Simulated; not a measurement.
# Amorphous Ge₂Sb₂Te₅ with 12 at. % C: density of states by PBE and r²SCAN

Amorphous Ge₂Sb₂Te₅ with 12 at. % C. The cell has 82 atoms. It was melted and quenched with a machine-learned potential, then relaxed with PBE. The same atoms were then run with PBE and r²SCAN, each at the Γ point alone. Each curve has its zero at its own highest filled level.

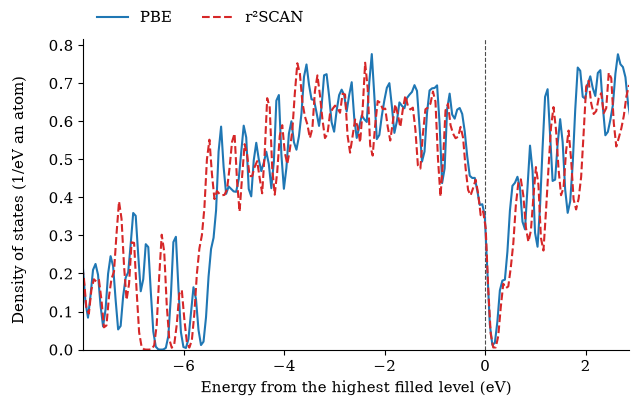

| functional | gap (eV) |
| --- | --- |
| PBE | 0.32 |
| r²SCAN | 0.36 |

From PBE to r²SCAN the gap grows by 0.04 eV, from 0.32 to 0.36 eV. Spin–orbit coupling is left out.

Unless a measurement is named, the values are calculated.

Wall times of the underlying runs (SCF and DOS, Ge8Sb8Te20C5, 82 atoms, k-mesh 1×1×1), all on 4 threads of Arm Neoverse V1, shared host:

| level | cutoff | wall time |
| --- | --- | --- |
| PBE+D3(BJ) | 420 eV | 69 s |
| r2SCAN+D3(BJ) | 500 eV | 2.5 min |
